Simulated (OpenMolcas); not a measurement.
# Multiconfigurational calculation: Cm⁴⁺ complex (part 2 of 2)

Continued. System: Cm⁴⁺ with 8 ligands (Cl; cube, 2.71 Å), neutralised by 8 outer point charges of +0.5 e, whose field is part of the energies. Method: state-averaged CASSCF, active space 6 electrons in the shell 5f, basis ANO-RCC-VDZP on the metal and ANO-RCC-VDZP on the ligands, DKH2 scalar Hamiltonian, spin-orbit coupling by RASSI with atomic mean-field integrals (OpenMolcas).

## Log (extracts), continued
```
--- RASSI ---
SPIN-FREE ENERGIES:
  (Shifted by EMIN (a.u.) =     -34879.9861589116)

 SF State       Relative EMIN(au)   Rel lowest level(eV)    D:o, cm**(-1)

     1             0.0000000000        0.0000000000              0.0000
     2             0.0149853071        0.4077709787           3288.8947
     3             0.0149853071        0.4077709787           3288.8947
     4             0.0149853071        0.4077709787           3288.8947
     5             0.0181459727        0.4937770708           3982.5807
     6             0.0181459727        0.4937770708           3982.5807
     7             0.0181459727        0.4937770708           3982.5807
     8             0.0979876882        2.6663808321          21505.8118
     9             0.0979876882        2.6663808321          21505.8118
    10             0.0999024657        2.7184845815          21926.0568
    11             0.0999024657        2.7184845815          21926.0568
    12             0.0999024657        2.7184845815          21926.0568
    13             0.1035044705        2.8165001247          22716.6055
    14             0.1035044705        2.8165001247          22716.6055
    15             0.1037297283        2.8226297017          22766.0439
    16             0.1037297283        2.8226297017          22766.0439
    17             0.1037297283        2.8226297017          22766.0439
    18             0.1048635295        2.8534820038          23014.8845
    19             0.1133666919        3.0848648407          24881.1129
    20             0.1133666919        3.0848648407          24881.1129
    21             0.1133666919        3.0848648407          24881.1129
    22             0.1134167927        3.0862281520          24892.1088
    23             0.1134167927        3.0862281520          24892.1088
    24             0.1134167927        3.0862281520          24892.1088
    25             0.1156204253        3.1461920501          25375.7502
    26             0.1156204253        3.1461920501          25375.7502
    27             0.1156204253        3.1461920501          25375.7502
    28             0.1164862859        3.1697533182          25565.7847
    29             0.1164862859        3.1697533182          25565.7847
    30             0.1195183285        3.2522594007          26231.2411
    31             0.1195183285        3.2522594007          26231.2411
    32             0.1195183285        3.2522594007          26231.2411
    33             0.1196069542        3.2546710290          26250.6922
    34             0.1196069542        3.2546710290          26250.6922
    35             0.1200545615        3.2668510443          26348.9306
    36             0.1200545615        3.2668510443          26348.9306
    37             0.1200545615        3.2668510443          26348.9306
    38             0.1238566921        3.3703122871          27183.4018
    39             0.1293371418        3.5194429225          28386.2215
    40             0.1293371418        3.5194429225          28386.2215
Eigenvalues of complex Hamiltonian:
   -----------------------------------
  (Shifted by EMIN (a.u.) =     -34879.9861589116)

 SO State       Relative EMIN(au)   Rel lowest level(eV)    D:o, cm**(-1)

     1            -0.0579045439        0.0000000000              0.0000
     2            -0.0466370248        0.3066048140           2472.9346
     3            -0.0466370249        0.3066048128           2472.9346
     4            -0.0466370248        0.3066048143           2472.9346
     5            -0.0338999316        0.6531987782           5268.4034
     6            -0.0338999316        0.6531987783           5268.4034
     7            -0.0338999315        0.6531987796           5268.4035
     8            -0.0292296688        0.7802831037           6293.4077
     9            -0.0292296687        0.7802831046           6293.4077
    10            -0.0198765064        1.0347956172           8346.1895
    11            -0.0198765065        1.0347956156           8346.1895
    12            -0.0198765064        1.0347956176           8346.1895
    13            -0.0193183902        1.0499827323           8468.6819
    14            -0.0193183902        1.0499827320           8468.6819
    15            -0.0193183902        1.0499827326           8468.6819
    16            -0.0157787534        1.1463011561           9245.5423
    17            -0.0151864197        1.1624193774           9375.5446
    18            -0.0063686289        1.4023636891          11310.8260
    19            -0.0063686289        1.4023636895          11310.8260
    20            -0.0063686289        1.4023636888          11310.8259
    21            -0.0058276146        1.4170854384          11429.5649
    22            -0.0058276146        1.4170854374          11429.5649
    23            -0.0058276146        1.4170854383          11429.5649
    24            -0.0023639455        1.5113366761          12189.7524
    25            -0.0023639455        1.5113366770          12189.7524
    26             0.0012184087        1.6088174994          12975.9882
    27             0.0012184087        1.6088175009          12975.9882
    28             0.0012184087        1.6088174994          12975.9882
    29             0.0044410160        1.6965091113          13683.2688
    30             0.0044410160        1.6965091131          13683.2688
    31             0.0044410160        1.6965091125          13683.2688
    32             0.0060955440        1.7415311109          14046.3957
    33             0.0060955439        1.7415311100          14046.3957
    34             0.0060955440        1.7415311112          14046.3957
    35             0.0062769289        1.7464668460          14086.2051
    36             0.0062769288        1.7464668449          14086.2051
    37             0.0108672997        1.8713771991          15093.6750
    38             0.0108672997        1.8713771984          15093.6750
    39             0.0108673000        1.8713772075          15093.6751
    40             0.0113075328        1.8833565522          15190.2950
    41             0.0113075328        1.8833565519          15190.2950
Weights of the five most important spin-orbit-free states for each spin-orbit state.

 SO State  Total energy (au)           Spin-free states, spin, and weights
 -------------------------------------------------------------------------------------------------------
    1        -0.057905       1 3.0  0.1520    3 3.0  0.0745    2 3.0  0.0745    4 3.0  0.0745   10 2.0  0.0670
    2        -0.046637       1 3.0  0.2086    3 3.0  0.0980    4 3.0  0.0873    7 3.0  0.0835    5 3.0  0.0809
    3        -0.046637       1 3.0  0.2086    3 3.0  0.1186    2 3.0  0.0925    5 3.0  0.0877    7 3.0  0.0758
    4        -0.046637       1 3.0  0.2086    4 3.0  0.1238    2 3.0  0.0928    6 3.0  0.0919    7 3.0  0.0767
    5        -0.033900       1 3.0  0.4594    7 3.0  0.1280    5 3.0  0.0899    3 3.0  0.0722   12 2.0  0.0452
    6        -0.033900       1 3.0  0.4594    7 3.0  0.1271    6 3.0  0.0901    2 3.0  0.0623   10 2.0  0.0409
    7        -0.033900       1 3.0  0.4594    6 3.0  0.1279    5 3.0  0.1273    4 3.0  0.0808   11 2.0  0.0452
    8        -0.029230       3 3.0  0.2023    2 3.0  0.1930    4 3.0  0.1796    6 3.0  0.1243    5 3.0  0.1098
    9        -0.029230       4 3.0  0.2037    2 3.0  0.1902    3 3.0  0.1810    7 3.0  0.1523    5 3.0  0.0536
   10        -0.019877       1 3.0  0.4021    3 3.0  0.1418    4 3.0  0.1246    7 3.0  0.0700    2 3.0  0.0618
   11        -0.019877       1 3.0  0.4021    3 3.0  0.1421    2 3.0  0.1291    6 3.0  0.0701    5 3.0  0.0678
   12        -0.019877       1 3.0  0.4021    4 3.0  0.1467    2 3.0  0.1373    7 3.0  0.0679    6 3.0  0.0595
```

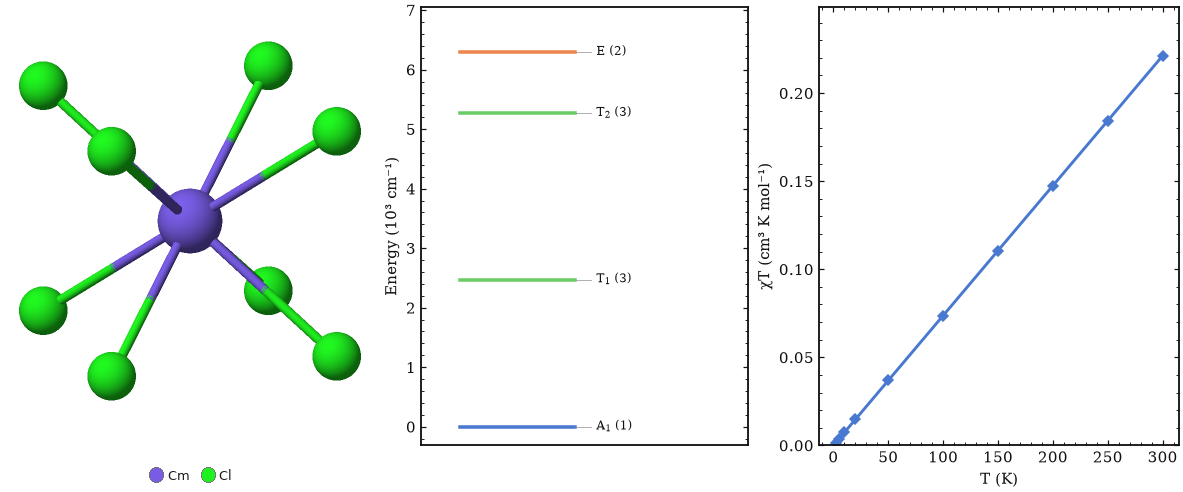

*Cm⁴⁺ (5f⁶) with 8 ligands, Cl⁻, at 2.71 Å (arrangement: cube, Oh), neutralised by outer point charges of +0.5 e, and its levels and susceptibility. Labels give the representation in O, Td, D4 or D3 as the site allows (double group for half-integer spin) where it could be assigned and, in brackets, the degeneracy; spin-free states, where drawn, share the zero of the spin-orbit levels. Powder susceptibility by Van Vleck's formula.*

The ground level is A₁, non-degenerate, 58 % from states of spin multiplicity 7 (of the 140 states of multiplicity 5, 88 enter the spin-orbit step). The next level lies at 2,470 cm⁻¹ (T₁). χT is close to 0 cm³ K mol⁻¹ at 2 K and 0.221 at 300 K, an effective moment of 1.33 μB. The active orbitals hold 95 to 99 % metal character (Löwdin), and the Mulliken charge of the metal is +2.02.

## Summary

| quantity | value |
| --- | --- |
| outcome | converged |
| energy of the lowest spin-free term | −34879.98616 hartree |
| energy of the lowest spin-orbit level | −34880.04406 hartree |
| largest spread among components of a term | 0.0 cm⁻¹ |
| wall time | 3.6 min |
| peak memory | 1 GiB |

## Notes

Without dynamic correlation the splittings between terms come out too large, often by 20 to 50 %. Caveats: high states of lower spin cut, order of 5f levels may be wrong; covalent bonds, ligand orbitals missing from the active space; distances are set from ionic radii, not optimised; spin-free states above about 41,000 cm⁻¹ are left out of the spin-orbit step.

Hardware: one thread of Arm Neoverse V2. The host was shared with other jobs.
